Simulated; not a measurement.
## CH5B (BH2Me): the energy, rung by rung

CH5B has 7 atoms, charge 0, and is taken as a singlet. SMILES: `[H]B([H])C`. The coordinates come from a GFN2-xTB relaxation.

```xyz
7

B     0.4448    0.7811    0.0063
H     1.6149    0.7823    0.0090
H    -0.1297    1.7981   -0.0614
C    -0.3372   -0.5740    0.0397
H    -0.4056   -0.9294   -0.9911
H    -1.3583   -0.4963    0.4055
H     0.1709   -1.3619    0.5920
```

Quantity: the energy change with the B1–H2 bond stretched from 1.170 to 1.755 Å, in eV. The values are calculated.

```tsv
level	kind	program	value (eV)	less FCI/STO-3G	CPU time (all runs)
HF/STO-3G (restricted)	Hartree–Fock	unnamed code	3.14	+0.81	0.1 s
SVWN5/STO-3G (restricted)	LDA	unnamed code	2.42	+0.09	1 s
BLYP/STO-3G (restricted)	GGA	unnamed code	2.29	-0.04	1.5 s
BHLYP/STO-3G (restricted)	global hybrid	unnamed code	2.80	+0.47	1.5 s
wB97M-V/STO-3G (restricted)	range-separated hybrid	unnamed code	2.61	+0.28	27 s
RPA@PBE/STO-3G (restricted)	RPA	unnamed code	2.28	-0.05	2.3 s
MP2/STO-3G (restricted)	perturbation theory	unnamed code	2.68	+0.35	0.12 s
CCSD/STO-3G (restricted)	coupled cluster or CI	unnamed code	2.35	+0.02	0.16 s
FCI/STO-3G	exact in the basis	unnamed code	2.33	0.00	19 s
```

FCI/STO-3G is exact within its basis and frozen core, so for wave-function methods in that basis the difference is their error; functionals converge differently with the basis, so for them it is only a difference. A spin-restricted reference rises too steeply as a bond breaks; here HF/STO-3G, BHLYP/STO-3G lie well above the multireference or unrestricted value. The first shape isn't each level's own minimum. The values span 2.28 to 3.14 eV. All rows use very small basis sets, so none should be taken for the real molecule's value. In so small a basis fixed costs decide the times, and correlated methods can beat functionals. CPU times are rough (shared hosts).

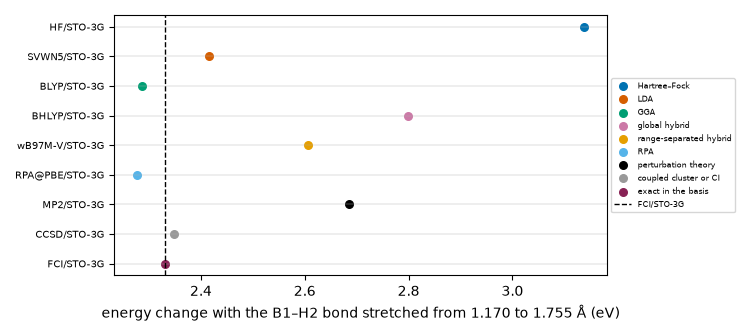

The values of the table, level by level.

Hardware for the timed runs behind this: one thread of Arm Neoverse V2. The machines were shared with other jobs. The program was a development build.
